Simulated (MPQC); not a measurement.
# NaOH (SMILES [OH][Na]): a first try and a second

Aim: a single-point energy of NaOH at PBE0/3-21++G* (Cartesian functions).

The calculation is run with MPQC 2.3.1.

3 further runs of the same task are left out: 3 set aside as unsound or not needed.

### Step 1. Starting point

NaOH: 3 atoms, total charge 0, spin state singlet. SMILES: `[OH][Na]`. Geometry: a GFN2-xTB relaxation, a rough one for these elements and not checked as a minimum.

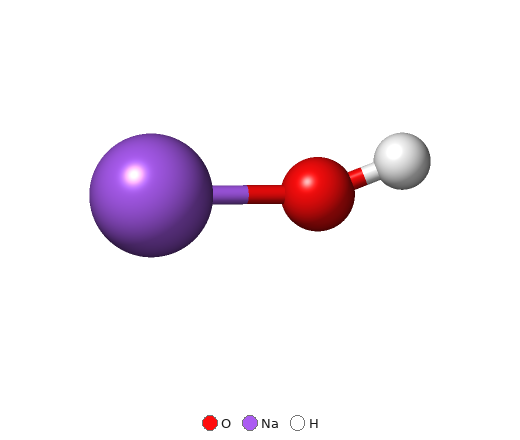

The structure, seen from a chosen angle (oxygen red, sodium purple, hydrogen white).

### Step 2. The input as first written

input.in

```
% emacs should use -*- KeyVal -*- mode
molecule<Molecule>: (
   symmetry = c1
   unit = bohr
   { atoms geometry } = {
      O  [ -0.256330 -0.157860 -0.160080 ]
      Na [ 1.317860 -0.002600 0.721650 ]
      H  [ -1.061530 0.160460 -0.561570 ]
   }
)
basis<GaussianBasisSet>: (
   name = "3-21++G*"
   molecule = $:molecule
   puream = no
)
mpqc: (
   checkpoint = no
   savestate = no
   restart = no
   do_energy = yes
   do_gradient = no
   optimize = no
   mole<CLKS>: (
      molecule = $:molecule
      basis = $:basis
      total_charge = 0
      memory = 1000000000
      print_evals = yes
      print_npa = yes
      maxiter = 79
      functional<SumDenFunctional>: (
         a0 = 0.25
         coefs = [ 0.75 1 ]
         funcs: [ <PBEXFunctional>: () <PBECFunctional>: () ]
      )
      integrator<RadialAngularIntegrator>: ( grid = fine )
      guess_wavefunction<CLHF>: (
         molecule = $:molecule
         total_charge = 0
         memory = 1000000000
         value_accuracy = 1e-3
         basis<GaussianBasisSet>: (
            name = "STO-3G"
            molecule = $:molecule
         )
      )
   )
)
```

Launch:

```bash
$ mpqc -o input.out input.in
```

The log of the run:

```text
MPQC: Massively Parallel Quantum Chemistry
[...]
      CLSCF::init: total charge = 0
[...]
      nbasis = 15
[...]
      iter     1 energy = -230.9592686837 delta = 5.96471e-01
[...]
  Integrated electron density error = -0.059670306623
  iter     1 energy = -233.9225450179 delta = 7.09441e-01
  Integrated electron density error = 0.017805955160
  iter     2 energy = -234.2151324831 delta = 6.65405e-01
[...]
  Integrated electron density error = 0.008222013802
  iter    15 energy = -234.4121606697 delta = 1.09307e-03
  Integrated electron density error = 0.008219752963
  iter    16 energy = -234.4121628390 delta = 1.44646e-04
  Integrated electron density error = 0.008218703303
  iter    17 energy = -234.4121630077 delta = 4.83663e-05
  Integrated electron density error = 0.008218764231
  iter    18 energy = -234.4121630084 delta = 3.23665e-06
[...]
  LUMO is    11   A =  -0.011447
  total scf energy = -234.4121630084
Value of the MolecularEnergy: -234.4121630084
[...]
        symmetry = c1
[...]
```

Run time: 2.6 s. Hardware: 1 thread of Arm Neoverse V2, shared host; peak memory 0.13 GiB.

### Step 3. What went wrong

It ran to the end. The result can't be trusted all the same.

The fault: numbers in ångström are read as bohr, which shrinks the molecule to 0.53 of its size. As the program read them, the closest atoms are 0.51 Å apart, against 0.95 Å in the sound input.

### Step 4. The mended input

job.in

```
% emacs should use -*- KeyVal -*- mode
molecule<Molecule>: (
    symmetry = c1
    unit = angstrom
    { atoms geometry } = {
        O  [ -0.256330      -0.157860      -0.160080 ]
        Na [ 1.317860      -0.002600       0.721650 ]
        H  [ -1.061530       0.160460      -0.561570 ]
    }
)
basis<GaussianBasisSet>: (
    name = "3-21++G*"
    molecule = $:molecule
    puream = no
)
mpqc: (
    checkpoint = no
    savestate = no
    restart = no
    do_energy = yes
    do_gradient = no
    optimize = no
    mole<CLKS>: (
        molecule = $:molecule
        basis = $:basis
        total_charge = 0
        memory = 1000000000
        print_evals = yes
        print_npa = yes
        maxiter = 60
        functional<SumDenFunctional>: (
            a0 = 0.25
            coefs = [ 0.75 1 ]
            funcs: [ <PBEXFunctional>: () <PBECFunctional>: () ]
        )
        integrator<RadialAngularIntegrator>: ( grid = fine )
        guess_wavefunction<CLHF>: (
            molecule = $:molecule
            total_charge = 0
            memory = 1000000000
            value_accuracy = 1e-3
            basis<GaussianBasisSet>: (
                name = "STO-3G"
                molecule = $:molecule
            )
        )
    )
)
```

Launch:

```bash
$ mpqc job.in > job.out
```

The log of the run:

```text
MPQC: Massively Parallel Quantum Chemistry
[...]
      CLSCF::init: total charge = 0
[...]
      nbasis = 15
[...]
      iter     1 energy = -233.3843694623 delta = 5.04866e-01
[...]
  Integrated electron density error = 0.032554001946
  iter     1 energy = -236.2849524533 delta = 2.03138e-01
  Integrated electron density error = -0.009546028905
  iter     2 energy = -233.7638357035 delta = 7.40890e-02
[...]
  Integrated electron density error = 0.000456482558
  iter    11 energy = -236.5595108130 delta = 2.41297e-04
  Integrated electron density error = 0.000454045429
  iter    12 energy = -236.5595228359 delta = 1.25517e-04
  Integrated electron density error = 0.000451915853
  iter    13 energy = -236.5595256431 delta = 8.50610e-05
  Integrated electron density error = 0.000451949955
  iter    14 energy = -236.5595256433 delta = 1.20489e-06
[...]
  LUMO is    11   A =  -0.042363
  total scf energy = -236.5595256433
Value of the MolecularEnergy: -236.5595256433
[...]
        symmetry = c1
[...]
```

Run time: 2 s. Hardware: 1 thread of Arm Neoverse V2, shared host; peak memory 0.13 GiB.

### Step 5. What came out

Level: PBE0/3-21++G* (Cartesian functions).

| quantity | value |
| --- | --- |
| total energy | -236.55953 Eh |
| HOMO energy | -5.42 eV |
| LUMO energy | -1.15 eV |
| HOMO–LUMO gap | 4.26 eV |

In words: The first attempt's energy was +58.433 eV off this one.
